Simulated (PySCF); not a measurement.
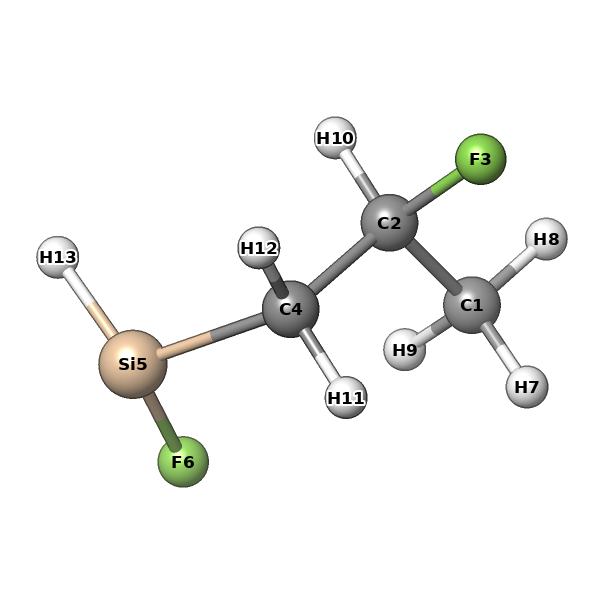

The species is neutral and a spin doublet. The computed structure is the end point of a GFN2-xTB optimisation. No frequency run is at hand to confirm it as a minimum. Method: UKS B3LYP, pcH-1 on C F H Si, non-relativistic (PySCF 2.14.0). Fermi-contact and spin-dipolar terms alone, no spin-orbit part.

Which nucleus has the largest dipolar (anisotropic) hyperfine coupling?

19F at F6: principal values −131.7, −128.0, 259.8 MHz.

List the isotropic and dipolar parts for the nuclei with the largest dipolar parts, one of each equivalent set.

```
atom  isotope  a_iso (MHz)     dipolar part (MHz)
  F6      19F        131.1  −131.7, −128.0, 259.8
 Si5     29Si       −620.4     −161.7, 80.4, 81.2
  F3      19F         40.0     −26.4, −23.4, 49.8
  C4      13C         46.0       −6.6, −6.3, 12.9
 H13       1H        116.9         −8.4, 0.4, 8.0
 H11       1H         −1.8        −5.1, −2.5, 7.6
 H12       1H         −3.7        −5.2, −2.3, 7.5
  C2      13C         44.0        −2.5, −2.1, 4.6
```

The geometry is semi-empirical. Around Si such bond lengths and angles can be off by a tenth of an ångström or more and by several degrees, and values that hang on the shape move with them.

The PySCF run behind this (13 atoms in its input) took 54 s (wall time) on one thread of Arm Neoverse V1, with a peak memory of 0.89 GiB. The host was shared with other jobs, which can slow a run.
